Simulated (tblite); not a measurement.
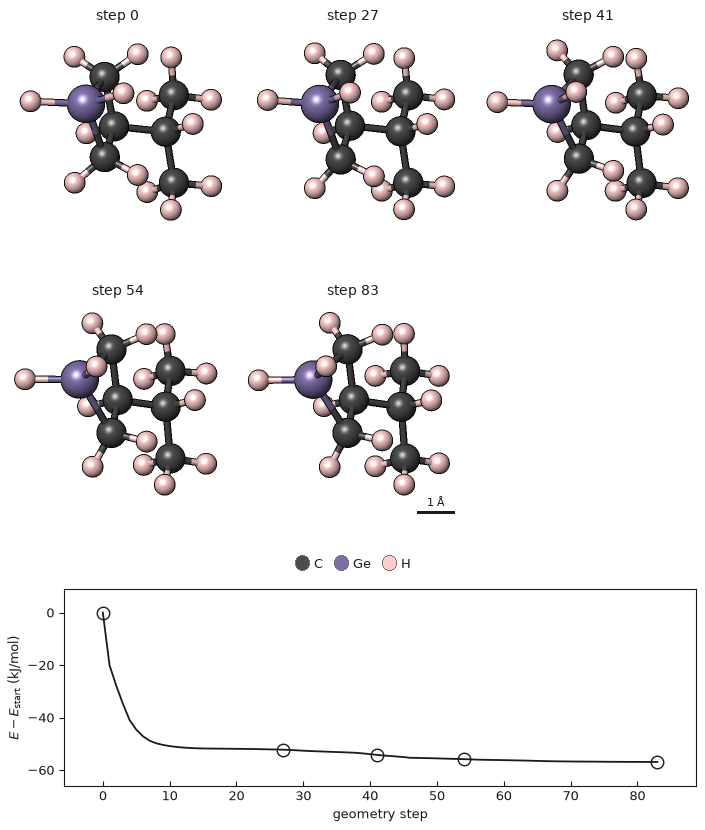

Frames of a relaxation of C6H14Ge, marked on the history of the run. A ball-and-stick model, seen from a free direction.

All numbers below come from GFN2-xTB geometry optimisation, gas phase (tblite 0.8.0). 

Describe the path.

An H atom moves most after the best rigid fit: 0.92 Å. Largest moves by element: H 0.92 Å, C 0.25 Å, Ge 0.23 Å. Near-neighbour distances that change, for instance: C–Ge 1.928 → 1.983 Å, Ge–H 1.560 → 1.513 Å, C–H 1.127 → 1.088 Å, C–C 1.551 → 1.529 Å. Among the angles between lasting bonds that change: H–Ge–H 121.9° → 107.0°, Ge–C–H 111.5° → 121.3°, C–Ge–H 112.9° → 120.6°. Among other motions, torsion angles change about C–C by about 20°, C–C by about 20°. The energy falls by 56.9 kJ/mol in 83 geometry steps. From step 0 to 27: an H atom moves most (0.24 Å), energy −52.2 kJ/mol. From step 27 to 41: H atoms move most (0.26 Å), energy −1.97 kJ/mol. From step 41 to 54: an H atom moves most (0.27 Å), energy −1.63 kJ/mol. From step 54 to 83: an H atom moves most (0.15 Å), energy −1.06 kJ/mol.

```json
{"step": "0", "E − E(0), kJ/mol": "0.00"}
{"step": "1", "E − E(0), kJ/mol": "-20.05"}
{"step": "2", "E − E(0), kJ/mol": "-27.79"}
{"step": "3", "E − E(0), kJ/mol": "-34.74"}
{"step": "4", "E − E(0), kJ/mol": "-40.92"}
{"step": "5", "E − E(0), kJ/mol": "-44.60"}
{"step": "6", "E − E(0), kJ/mol": "-47.14"}
{"step": "7", "E − E(0), kJ/mol": "-48.83"}
{"step": "8", "E − E(0), kJ/mol": "-49.81"}
{"step": "9", "E − E(0), kJ/mol": "-50.42"}
{"step": "10", "E − E(0), kJ/mol": "-50.87"}
{"step": "14", "E − E(0), kJ/mol": "-51.70"}
{"step": "18", "E − E(0), kJ/mol": "-51.86"}
{"step": "22", "E − E(0), kJ/mol": "-51.97"}
{"step": "25", "E − E(0), kJ/mol": "-52.12"}
{"step": "29", "E − E(0), kJ/mol": "-52.48"}
{"step": "33", "E − E(0), kJ/mol": "-52.95"}
{"step": "37", "E − E(0), kJ/mol": "-53.32"}
{"step": "41", "E − E(0), kJ/mol": "-54.22"}
{"step": "45", "E − E(0), kJ/mol": "-55.05"}
{"step": "48", "E − E(0), kJ/mol": "-55.44"}
{"step": "52", "E − E(0), kJ/mol": "-55.70"}
{"step": "56", "E − E(0), kJ/mol": "-56.03"}
{"step": "60", "E − E(0), kJ/mol": "-56.22"}
{"step": "64", "E − E(0), kJ/mol": "-56.44"}
{"step": "68", "E − E(0), kJ/mol": "-56.68"}
{"step": "71", "E − E(0), kJ/mol": "-56.76"}
{"step": "75", "E − E(0), kJ/mol": "-56.84"}
{"step": "79", "E − E(0), kJ/mol": "-56.89"}
{"step": "83", "E − E(0), kJ/mol": "-56.91"}
```

The GFN2-xTB geometry optimisation behind this (21 atoms in its input) took 1.1 s (wall time) on one thread of AMD EPYC 7R43, with a peak memory of 0.18 GiB. The host was shared with other jobs, which can slow a run.
